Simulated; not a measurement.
**BiSe2: one candidate structure**

Where does BiSe2 go from the start given, CaC2 type (I4/mmm, No. 139)?

Program: an electronic-structure code. Level of theory: DFT PBE, scalar-relativistic, plane waves, PAW. These are calculated values, not measurements.

## (1) The system as given

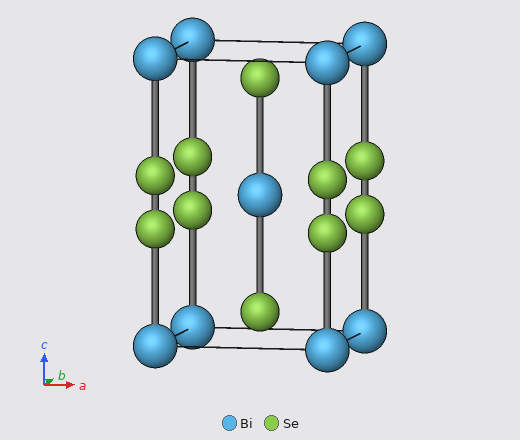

The starting structure, seen slightly off an axis (bismuth blue, selenium green). Atoms on the faces are drawn again on the opposite ones. The cell drawn here is the conventional one.

As a file:

```cif
data_structure
_symmetry_space_group_name_H-M 'P 1'
_symmetry_Int_Tables_number 1
_cell_length_a 5.1725
_cell_length_b 5.1725
_cell_length_c 5.1725
_cell_angle_alpha 124.999
_cell_angle_beta 124.999
_cell_angle_gamma 81.541
_cell_volume 89.39
loop_
_atom_site_label
_atom_site_type_symbol
_atom_site_fract_x
_atom_site_fract_y
_atom_site_fract_z
_atom_site_occupancy
Bi1 Bi 0.00000 0.00000 0.00000 1
Se1 Se 0.59300 0.59300 0.00000 1
Se2 Se 0.40700 0.40700 0.00000 1
```

## (2) Probe: one point at the start

input.yaml

```yaml
crystal:
  lattice:
    - [-2.3884583153, 2.3884583153, 3.9173172369]
    - [2.3884583153, -2.3884583153, 3.9173172369]
    - [2.3884583153, 2.3884583153, -3.9173172369]
  atoms:
    - { symbol: Bi, position: [0.0, 0.0, 0.0] }
    - { symbol: Se, position: [0.593, 0.593, 0.0] }
    - { symbol: Se, position: [0.407, 0.407, 0.0] }
basis:
  ecutwfc: 420
kpoints:
  mp_grid: { grid: [6, 6, 6] }
hamiltonian:
  xc: pbe
scf:
  occupations: { method: gaussian, width: 0.1 }
  lower_state_search: "off"
output:
  forces: true
  stress: true
  eigenvalues: true
```

The run is started by

```console
dft run input.yaml --threads 1 --pin off --max-ram 2560MiB --backend cpu --events-out ev --progress --plain --runs-dir out
```

The log of the run, shortened:

```text
[...]
SCF converged after 8 iterations
Free energy (F): -23313.635806 eV
[...]
E sigma→0 (E₀):  -23313.623927 eV
Entropy (-TS):   -0.023758 eV (-7.919 meV/atom)
Fermi energy:    8.408022 eV
[...]
--- Forces (eV/Å), atoms counted from 1 ---
  atom   1  Bi     0.00000000     0.00000000     0.00000000
  atom   2  Se     0.00000000    -0.00000000    80.45065426
  atom   3  Se     0.00000000    -0.00000000   -80.45065426
[...]
--- Stress (GPa, compression-positive) ---
        1.262516      -0.000000      -0.000000
       -0.000000       1.262516       0.000000
        0.000000       0.000000     210.635332
  P = ⅓ Tr σ = 71.0535 GPa (710.535 kbar)
--- Band table (eV; the first three rows and the last of 30) ---
[...]
```

It took 4.9 s on 1 thread of Intel Xeon Platinum 8375C at 2.90GHz (Ice Lake), shared host; peak memory 0.44 GiB.

The probe gives pressure 71.1 GPa, largest force 80.45 eV/Å, gap on this mesh none (metal). Stress or forces are large, so a loose relaxation on a coarse mesh comes first.

## (3) Coarse relaxation

input.yaml: that of step 2 with these lines changed.

```diff
@@ -22 +22,6 @@
   eigenvalues: true
+relax:
+  adjacent_minimum: "off"
+  f_tol: 0.04
+  max_steps: 70
+  cell: { stress_tol: 0.4 }
```

The run is started by

```console
dft run input.yaml --threads 1 --pin off --max-ram 2560MiB --backend cpu --events-out ev --progress --plain --runs-dir out
```

The log of the run:

```text
Warning: RAYON_NUM_THREADS=1 ignored (pool sized by the plan → 1); use --threads N
Engine: dft, x86_64-unknown-linux-gnu
Pseudopotentials: kind: paw
Pseudopotential: Bi, paw, valence charge 15, recommended cutoff 420 eV (normal), Bi.paw
Pseudopotential: Se, paw, valence charge 16, recommended cutoff 420 eV (normal), Se.paw
Functional definition: PBE
  parameter kappa = 0.804
  parameter beta = 0.06672455060314922
  exchange = pbe_x(kappa = kappa, mu = beta*pi^2/3)
  correlation = pbe_c(beta = beta)
Crystal: 3 atoms, lattice volume = 89.389 Å³
Basis set: ecut = 420 eV, 1749 PW (Γ), exchange–correlation on 72×72×72 points (8 copies of the dense FFT grid, shifted against one another)
Bands: 29, of which v1, the nominal top of the filled ones, is band 24 counted from 1 (23 counted from 0)
Symmetry: 16 space group operations
Space group: I4/mmm (ITA 139), of the structure as read, at distance tolerance 4.5e-5 Å
k-points: 30 of 216
Non-local potential: Bi, projectors of the file, l = 0: 2, l = 1: 2, l = 2: 2, l = 3: 2
Non-local potential: Se, projectors of the file, l = 0: 2, l = 1: 2, l = 2: 3, l = 3: 1
PAW form: soft (Blöchl's): semilocal exchange-correlation on the pseudo side does not see the compensation charge
PAW one-centre angular grid: Bi, 590 points (default); XC on 64 Gauss nodes
PAW one-centre angular grid: Se, 590 points (default); XC on 64 Gauss nodes
Initial density: superposition of atomic densities (neutral atoms: chi_scale 0, normalization atom), corrected by the library's trained network
Initial wavefunctions: pseudopotential atomic-orbital guess
Functional: x = pbe(κ = 0.804, μ = 0.2195149727645171), c = pbe(β = 0.06672455060314922)
SCF iter   1: F=—  HF=-23313.670902 eV  |F-HF|=—  |Δ(HF+E_count)|=         —  Δρ=1.71e-2  dr2=2.14e-1  ethr=1.77e-3  ⟨swp⟩=7.3  Hψ=4753  notcnv=0
preconditioner: auto → LDOS  [metal: Δε(μ)=0.040 eV  Ē_g=9.439 eV  σ=0.100 eV  W_gap=0.22  n_scr=14 (ndim 8)  ℏωp=15.2 eV  f_vac=0.059  D(μ)=4.60/eV (n_scr^D=50)  β→1.0]
SCF iter   2: F=—  HF=-23313.635281 eV  |F-HF|=—  |Δ(HF+E_count)|=   3.56e-2  Δρ=4.94e-3  dr2=1.93e-2  ethr=4.55e-4  ⟨swp⟩=2.5  Hψ=1780  notcnv=0  defer=28
SCF iter   3: F=—  HF=-23313.636247 eV  |F-HF|=—  |Δ(HF+E_count)|=   9.66e-4  Δρ=1.39e-3  dr2=2.03e-3  ethr=4.10e-5  ⟨swp⟩=2.7  Hψ=1697  notcnv=0  defer=28
SCF iter   4: F=—  HF=-23313.635881 eV  |F-HF|=—  |Δ(HF+E_count)|=   3.66e-4  Δρ=6.57e-4  dr2=7.33e-4  ethr=4.31e-6  ⟨swp⟩=3.0  Hψ=1582  notcnv=0  defer=28
SCF iter   5: F=—  HF=-23313.635811 eV  |F-HF|=—  |Δ(HF+E_count)|=   7.05e-5  Δρ=2.44e-4  dr2=9.19e-5  ethr=1.56e-6  ⟨swp⟩=2.6  Hψ=1523  notcnv=0  defer=28
SCF iter   6: F=—  HF=-23313.635804 eV  |F-HF|=—  |Δ(HF+E_count)|=   7.30e-6  Δρ=8.64e-5  dr2=1.22e-5  ethr=1.96e-7  ⟨swp⟩=2.5  Hψ=1305  notcnv=0  defer=28
SCF iter   7: F=—  HF=-23313.635806 eV  |F-HF|=—  |Δ(HF+E_count)|=   2.11e-6  Δρ=1.87e-5  dr2=3.62e-7  ethr=2.60e-8  ⟨swp⟩=2.5  Hψ=1440  notcnv=0  defer=28
SCF iter   8: F=-23313.635806 eV  HF=-23313.635806 eV  |F-HF|=6.71e-9  |Δ(HF+E_count)|=   1.46e-7  Δρ=2.82e-6  dr2=8.06e-9  ethr=2.13e-10  ⟨swp⟩=12.1  Hψ=5933  notcnv=0
SCF 1 converged in 8 iterations: F = -23313.635806 eV  dr2 = 8.06e-9
relax step   1: F+E_penalty+E_count = -23313.63580579 eV  Δ(F+E_penalty+E_count) = +0.000e0 eV  max|allowed force component| = 8.045e1 eV/Å  Δτ_max = 0.0000 Å  P = +71.053 GPa  Ω = 89.389 Å³  (8 SCF iters, dr2 threshold 1.00e-7 eV, accepted)
Crystal: 3 atoms, lattice volume = 90.711 Å³
Basis set: ecut = 420 eV, 1773 PW (Γ), exchange–correlation on 72×72×72 points (8 copies of the dense FFT grid, shifted against one another)
Initial density: handed on by an earlier stage of this run
Initial wavefunctions: those handed on with the density
iter 1 solved again at ethr=2.30e-3 eV; its pass at ethr=3.10e-3 eV (dr2=1.08e0 eV) is discarded
SCF iter   1: F=—  HF=-23330.301612 eV  |F-HF|=—  |Δ(HF+E_count)|=         —  Δρ=3.59e-2  dr2=1.07e0  ethr=2.30e-3  ⟨swp⟩=1.0  Hψ=4996  notcnv=0
preconditioner: auto → LDOS  [metal: Δε(μ)=0.017 eV  Ē_g=8.941 eV  σ=0.100 eV  W_gap=0.10  n_scr=22 (ndim 8)  ℏωp=15.1 eV  f_vac=0.028  D(μ)=3.60/eV (n_scr^D=26)  β→1.0]
SCF iter   2: F=—  HF=-23330.435087 eV  |F-HF|=—  |Δ(HF+E_count)|=   1.33e-1  Δρ=1.22e-2  dr2=1.93e-1  ethr=2.28e-3  ⟨swp⟩=2.9  Hψ=1892  notcnv=0  defer=1
SCF iter   3: F=—  HF=-23330.388604 eV  |F-HF|=—  |Δ(HF+E_count)|=   4.65e-2  Δρ=4.00e-3  dr2=1.48e-2  ethr=4.10e-4  ⟨swp⟩=2.7  Hψ=1965  notcnv=0  defer=24
SCF iter   4: F=—  HF=-23330.357048 eV  |F-HF|=—  |Δ(HF+E_count)|=   3.16e-2  Δρ=8.21e-4  dr2=5.51e-4  ethr=3.14e-5  ⟨swp⟩=2.0  Hψ=1707  notcnv=0  defer=26
SCF iter   5: F=—  HF=-23330.357369 eV  |F-HF|=—  |Δ(HF+E_count)|=   3.21e-4  Δρ=2.56e-4  dr2=7.63e-5  ethr=1.17e-6  ⟨swp⟩=2.0  Hψ=1549  notcnv=0  defer=26
SCF iter   6: F=—  HF=-23330.357384 eV  |F-HF|=—  |Δ(HF+E_count)|=   1.51e-5  Δρ=8.83e-5  dr2=6.75e-6  ethr=1.62e-7  ⟨swp⟩=2.0  Hψ=1552  notcnv=0  defer=26
SCF iter   7: F=-23330.357387 eV  HF=-23330.357387 eV  |F-HF|=3.69e-8  |Δ(HF+E_count)|=   2.78e-6  Δρ=1.34e-5  dr2=1.68e-7  ethr=6.38e-10  ⟨swp⟩=8.4  Hψ=5030  notcnv=0
SCF 2 converged in 7 iterations: F = -23330.357387 eV  dr2 = 1.68e-7
relax step   2: F+E_penalty+E_count = -23330.35738685 eV  Δ(F+E_penalty+E_count) = -1.672e1 eV  max|allowed force component| = 1.591e1 eV/Å  Δτ_max = 0.1931 Å  P = +16.691 GPa  Ω = 90.711 Å³  energy of the carried Pulay correction = -3.019e-3 eV  (7 SCF iters, dr2 threshold 3.00e-7 eV, accepted)
Crystal: 3 atoms, lattice volume = 91.859 Å³
Basis set: ecut = 420 eV, 1789 PW (Γ), exchange–correlation on 72×72×72 points (8 copies of the dense FFT grid, shifted against one another)
iter 1 solved again at ethr=7.26e-5 eV; its pass at ethr=3.10e-3 eV (dr2=3.41e-2 eV) is discarded
SCF iter   1: F=—  HF=-23332.126043 eV  |F-HF|=—  |Δ(HF+E_count)|=         —  Δρ=5.37e-3  dr2=3.45e-2  ethr=7.26e-5  ⟨swp⟩=1.6  Hψ=5319  notcnv=0
preconditioner: auto → LDOS  [metal: Δε(μ)=0.039 eV  Ē_g=8.695 eV  σ=0.100 eV  W_gap=0.21  n_scr=22 (ndim 8)  ℏωp=15.0 eV  f_vac=0.033  D(μ)=2.82/eV (n_scr^D=14)  β→1.0]
SCF iter   2: F=—  HF=-23332.120246 eV  |F-HF|=—  |Δ(HF+E_count)|=   5.80e-3  Δρ=1.69e-3  dr2=2.89e-3  ethr=7.26e-5  ⟨swp⟩=2.0  Hψ=1732  notcnv=0
SCF iter   3: F=—  HF=-23332.119732 eV  |F-HF|=—  |Δ(HF+E_count)|=   5.15e-4  Δρ=5.31e-4  dr2=3.75e-4  ethr=6.16e-6  ⟨swp⟩=2.0  Hψ=1579  notcnv=0
SCF iter   4: F=—  HF=-23332.119337 eV  |F-HF|=—  |Δ(HF+E_count)|=   3.95e-4  Δρ=1.73e-4  dr2=4.23e-5  ethr=7.98e-7  ⟨swp⟩=2.0  Hψ=1568  notcnv=0
SCF iter   5: F=—  HF=-23332.119324 eV  |F-HF|=—  |Δ(HF+E_count)|=   1.28e-5  Δρ=5.42e-5  dr2=3.34e-6  ethr=9.00e-8  ⟨swp⟩=3.0  Hψ=1617  notcnv=0
SCF iter   6: F=—  HF=-23332.119324 eV  |F-HF|=—  |Δ(HF+E_count)|=   5.24e-7  Δρ=1.59e-5  dr2=3.25e-7  ethr=7.10e-9  ⟨swp⟩=2.0  Hψ=1576  notcnv=0
SCF iter   7: F=-23332.119324 eV  HF=-23332.119324 eV  |F-HF|=1.62e-9  |Δ(HF+E_count)|=   5.04e-8  Δρ=2.63e-6  dr2=8.65e-9  ethr=6.38e-10  ⟨swp⟩=6.9  Hψ=4488  notcnv=0
SCF 3 converged in 7 iterations: F = -23332.119324 eV  dr2 = 8.65e-9
relax step   3: F+E_penalty+E_count = -23332.11932365 eV  Δ(F+E_penalty+E_count) = -1.762e0 eV  max|allowed force component| = 8.736e0 eV/Å  Δτ_max = 0.0199 Å  P = +7.771 GPa  Ω = 91.859 Å³  energy of the carried Pulay correction = -5.603e-3 eV  (7 SCF iters, dr2 threshold 3.00e-7 eV, accepted)
[... from here on, the SCF cycles and remarks between the steps are left out ...]
relax step   4: F+E_penalty+E_count = -23333.55646089 eV  Δ(F+E_penalty+E_count) = -1.437e0 eV  max|allowed force component| = 3.257e0 eV/Å  Δτ_max = 0.0443 Å  P = +2.262 GPa  Ω = 86.778 Å³  energy of the carried Pulay correction = +6.096e-3 eV  (6 SCF iters, dr2 threshold 3.00e-7 eV, accepted)
relax step   5: F+E_penalty+E_count = -23334.14961845 eV  Δ(F+E_penalty+E_count) = -5.932e-1 eV  max|allowed force component| = 1.266e0 eV/Å  Δτ_max = 0.0290 Å  P = +2.081 GPa  Ω = 80.724 Å³  energy of the carried Pulay correction = +2.095e-2 eV  (7 SCF iters, dr2 threshold 3.00e-7 eV, accepted)
relax step   6: F+E_penalty+E_count = -23334.30281437 eV  Δ(F+E_penalty+E_count) = -1.532e-1 eV  max|allowed force component| = 3.566e-1 eV/Å  Δτ_max = 0.0038 Å  P = +1.877 GPa  Ω = 79.160 Å³  energy of the carried Pulay correction = +2.496e-2 eV  (7 SCF iters, dr2 threshold 3.00e-7 eV, accepted)
relax step   7: F+E_penalty+E_count = -23334.31083295 eV  Δ(F+E_penalty+E_count) = -8.019e-3 eV  max|allowed force component| = 1.279e-1 eV/Å  Δτ_max = 0.0041 Å  P = +0.297 GPa  Ω = 81.353 Å³  energy of the carried Pulay correction = +1.936e-2 eV  (6 SCF iters, dr2 threshold 3.00e-7 eV, accepted)
relax step   8: F+E_penalty+E_count = -23334.31135194 eV  Δ(F+E_penalty+E_count) = -5.190e-4 eV  max|allowed force component| = 6.014e-2 eV/Å  Δτ_max = 0.0021 Å  P = +0.040 GPa  Ω = 81.554 Å³  energy of the carried Pulay correction = +1.885e-2 eV  (4 SCF iters, dr2 threshold 3.00e-7 eV, accepted)
relax step   9: F+E_penalty+E_count = -23334.31437466 eV  Δ(F+E_penalty+E_count) = -3.023e-3 eV  max|allowed force component| = 2.603e-2 eV/Å  Δτ_max = 0.0157 Å  P = -0.019 GPa  Ω = 80.886 Å³  energy of the carried Pulay correction = +2.054e-2 eV  (6 SCF iters, dr2 threshold 2.26e-7 eV, accepted)
relax step  10: F+E_penalty+E_count = -23334.32751674 eV  Δ(F+E_penalty+E_count) = -1.314e-2 eV  max|allowed force component| = 2.766e-2 eV/Å  Δτ_max = 0.0000 Å  P = -0.114 GPa  Ω = 80.886 Å³  stress off target by 5.28e-1 GPa  SCF on the basis re-selected at this cell (its energy is not comparable with the rows above)  (6 SCF iters)
relax step  11: F+E_penalty+E_count = -23334.32950453 eV  Δ(F+E_penalty+E_count) = -1.988e-3 eV  max|allowed force component| = 2.485e-2 eV/Å  Δτ_max = 0.0047 Å  P = +0.026 GPa  Ω = 80.893 Å³  energy of the carried Pulay correction = -2.121e-6 eV  (5 SCF iters, dr2 threshold 3.00e-7 eV, accepted)
iter 1 solved again at ethr=7.13e-8 eV; its pass at ethr=3.10e-3 eV (dr2=3.35e-5 eV) is discarded
SCF iter   1: F=—  HF=-23334.329131 eV  |F-HF|=—  |Δ(HF+E_count)|=         —  Δρ=1.91e-4  dr2=9.06e-7  ethr=7.13e-8  ⟨swp⟩=3.2  Hψ=6077  notcnv=0
preconditioner: auto → Kerker (q_TF=auto, 2.492 Å⁻¹)  [metal: Δε(μ)=0.060 eV  Ē_g=9.819 eV  σ=0.100 eV  W_gap=0.33  n_scr=14 (ndim 8)  ℏωp=17.0 eV  f_vac=0.008  D(μ)=2.85/eV (n_scr^D=22)]
SCF iter   2: F=—  HF=-23334.329405 eV  |F-HF|=—  |Δ(HF+E_count)|=   2.74e-4  Δρ=9.70e-5  dr2=2.92e-7  ethr=1.93e-9  ⟨swp⟩=2.1  Hψ=1207  notcnv=0
SCF iter   3: F=—  HF=-23334.329505 eV  |F-HF|=—  |Δ(HF+E_count)|=   1.00e-4  Δρ=5.16e-6  dr2=2.96e-8  ethr=6.21e-10  ⟨swp⟩=2.0  Hψ=1043  notcnv=0
SCF iter   4: F=—  HF=-23334.329505 eV  |F-HF|=—  |Δ(HF+E_count)|=   1.09e-7  Δρ=2.52e-6  dr2=7.48e-9  ethr=6.30e-11  ⟨swp⟩=2.6  Hψ=1553  notcnv=0
SCF iter   5: F=-23334.329505 eV  HF=-23334.329505 eV  |F-HF|=4.15e-10  |Δ(HF+E_count)|=   3.56e-8  Δρ=5.13e-7  dr2=2.56e-10  ethr=4.09e-12  ⟨swp⟩=5.9  Hψ=3680  notcnv=0
SCF 12 converged in 5 iterations: F = -23334.329505 eV  dr2 = 2.56e-10
relax step  12: F+E_penalty+E_count = -23334.32950495 eV  Δ(F+E_penalty+E_count) = -4.189e-7 eV  max|allowed force component| = 2.492e-2 eV/Å  Δτ_max = 0.0000 Å  P = +0.026 GPa  Ω = 80.893 Å³  stress off target by 3.38e-1 GPa  SCF on the basis re-selected at this cell (its energy is not comparable with the rows above)  (5 SCF iters)
basis re-selected at this cell: Δ(F+E_penalty+E_count) = -4.189e-7 eV, ΔP = +0.000 GPa vs the last step (what re-selecting the basis moved, of the pressure what is left beyond the Pulay correction that the steps carried, after the strain that the cell walked since its last selection, with what the two solves' SCF thresholds leave and, on support functions, any second-order correction that the steps lacked; it is no measure of the basis error at this ecutwfc). This SCF's stress stands 3.38e-1 GPa from its target on what of the cell is left free (relax.cell.stress_tol is 4.00e-1 GPa) and its largest allowed force component is 2.49e-2 eV/Å (relax.f_tol is 4.00e-2 eV/Å): within both
SCF converged after 5 iterations
Free energy (F): -23334.329505 eV
Harris-Foulkes:  -23334.329505 eV  (|F-HF|=4.15e-10)
Internal energy: -23334.315264 eV  (E = F + TS)
E sigma→0 (E₀):  -23334.322385 eV
Entropy (-TS):   -0.014241 eV (-4.747 meV/atom)
Fermi energy:    9.970923 eV
--- Per-component energies (eV) ---
  E_band       = -848.216845
  E_kinetic    = 535.566722
  E_local      = -6268.756385  (includes V_loc(G=0)·N_el)
  E_nonlocal   = -628.403550
  E_hartree    = 2851.468558
  E_xc         = -358.830358
  E_vxc        = -339.270599  (∫ρ·V_xc dr)
  E_paw        = -14486.486821  (= ΣΔE_a)
  E_vpaw       = 149.711536  (= ΣTr[D̂ρ^β])
  E_aug_tail   = -0.001586  (compensation charges beyond the density's cutoff)
  E_ewald      = -4978.871843
  E_smearing   = -0.014241  (= −TS)
  E_closure    = -0.000000  (closes the sum)
  Σ components = -23334.329505   (vs F -23334.329505, Δ=0.00e0)
--- Forces (eV/Å), atoms counted from 1 ---
  atom   1  Bi    -0.00000000     0.00000000     0.00000000
  atom   2  Se    -0.00000000     0.00000000     0.02492004
  atom   3  Se     0.00000000     0.00000000    -0.02492004
  max |Σ_I F_I| component: 2.08e-17 eV/Å
--- Stress (GPa, compression-positive) ---
       -0.130523       0.000000       0.000000
        0.000000      -0.130523       0.000000
        0.000000       0.000000       0.338177
  P = ⅓ Tr σ = 0.0257 GPa (0.257 kbar)
--- Band table (eV; the first three rows and the last of 30) ---
  k-point 0: bands = ["-38.5640", "-38.5153", "-38.4951", "-38.4951", "-38.4812", "-38.4812", "-38.3375", "-38.3368", "-38.3357", "-38.3357", "-13.7862", "-13.7650", "-13.7479", "-13.7292", "-13.7292", "-5.5952", "-1.9146", "-0.0219", "4.4185", "6.2385", "6.2385", "7.8558", "8.1176", "8.1176", "12.7761", "12.7761", "13.7030", "13.7342", "15.2007"]
  k-point 1: bands = ["-38.5640", "-38.5152", "-38.4952", "-38.4951", "-38.4812", "-38.4810", "-38.3375", "-38.3368", "-38.3358", "-38.3356", "-13.7767", "-13.7707", "-13.7430", "-13.7313", "-13.7310", "-5.2980", "-1.9223", "-0.5560", "4.4733", "5.6422", "6.6912", "7.5495", "7.6208", "9.9323", "10.0982", "12.6007", "13.4755", "15.6263", "16.4362"]
  k-point 2: bands = ["-38.5640", "-38.5151", "-38.4955", "-38.4951", "-38.4812", "-38.4808", "-38.3374", "-38.3367", "-38.3359", "-38.3354", "-13.7858", "-13.7574", "-13.7346", "-13.7344", "-13.7343", "-4.6466", "-1.9951", "-1.0696", "4.7090", "5.0995", "5.3426", "6.8653", "6.8695", "10.1989", "11.4971", "12.8950", "13.0009", "15.6754", "18.1529"]
  k-point 29: bands = ["-38.5643", "-38.5150", "-38.4956", "-38.4956", "-38.4807", "-38.4807", "-38.3371", "-38.3370", "-38.3361", "-38.3355", "-13.7863", "-13.7649", "-13.7485", "-13.7285", "-13.7285", "-5.0855", "-2.9467", "-0.4339", "5.5962", "5.5962", "6.5925", "8.9894", "9.4661", "9.4661", "11.0426", "12.8321", "12.9374", "12.9374", "16.8532"]
--- Relaxed structure (10 steps of the walk, 10 accepted, 2 SCFs on fresh bases) ---
  F+E_penalty+E_count = -23334.32950495 eV   max|allowed force component| = 2.492e-2 eV/Å   (the final SCF, on the basis selected at the relaxed cell)
  cell:  # Å, volume = 80.8933 Å³
    - [-2.062315854159634, 2.062315854159634, 4.754909522358234]
    - [2.062315854159634, -2.062315854159634, 4.754909522358234]
    - [2.062315854159634, 2.062315854159634, -4.754909522358234]
  atoms:
    - { symbol: Bi, position: [-1.6606296200970877e-19, -1.6606296200970872e-19, 4.5586779850704547e-35] }
    - { symbol: Se, position: [0.6311767760806661, 0.6311767760806661, 2.9114622774855434e-35] }
    - { symbol: Se, position: [0.36882322391933353, 0.36882322391933353, 2.0024720438554565e-36] }
```

Run time: 57 s. Hardware: 1 thread of Intel Xeon Platinum 8375C at 2.90GHz (Ice Lake), shared host; peak memory 0.44 GiB.

The steps of the relaxation:

```csv
step,energy from step 1 (eV/cell),largest force component (eV/Å),pressure (GPa),volume (Å³)
1,0.0000,80.4507,71.05,89.39
2,-16.7216,15.9139,16.69,90.71
3,-18.4835,8.7358,7.77,91.86
4,-19.9207,3.2565,2.26,86.78
5,-20.5138,1.2660,2.08,80.72
6,-20.6670,0.3566,1.88,79.16
7,-20.6750,0.1279,0.30,81.35
8,-20.6755,0.0601,0.04,81.55
9,-20.6786,0.0260,-0.02,80.89
10,-20.6917,0.0277,-0.11,80.89
11,-20.6937,0.0249,0.03,80.89
12,-20.6937,0.0249,0.03,80.89
```

Step 1 is the start. Steps 10, 12 each repeat the geometry before them on a plane-wave basis chosen anew, so the energy can jump there without any move.

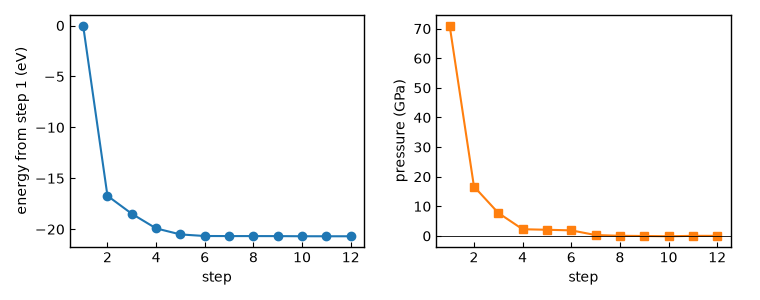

Energy and pressure along the relaxation.

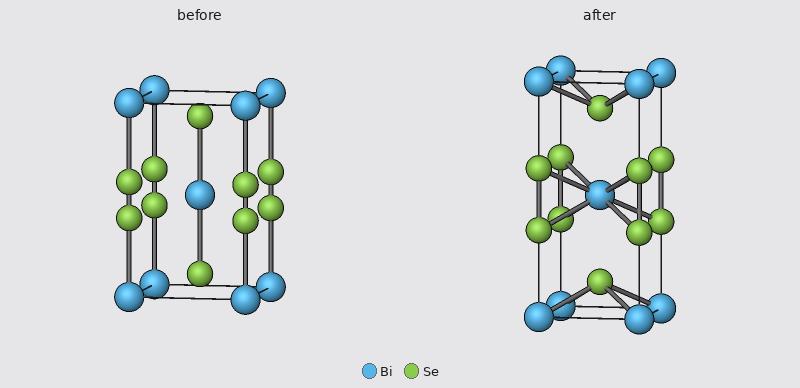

The structure before (left) and after (right) the relaxation, drawn at the same scale.

Lengths and angles in the start's conventional setting:

|  | before | after | change |
| --- | --- | --- | --- |
| a (Å) | 4.777 | 4.125 | -13.7 % |
| b (Å) | 4.777 | 4.125 | -13.7 % |
| c (Å) | 7.835 | 9.510 | +21.4 % |
| volume (Å³/atom) | 29.80 | 26.96 | -9.5 % |
| shortest distance (Å) | 1.457 | 2.495 | +71.2 % |
| space group (0.01 Å) | I4/mmm | I4/mmm | same |

Forces and stress were held to the start's 16 operations: a distortion of lower symmetry was not tested.

(Part 1 of 3 ends here.)
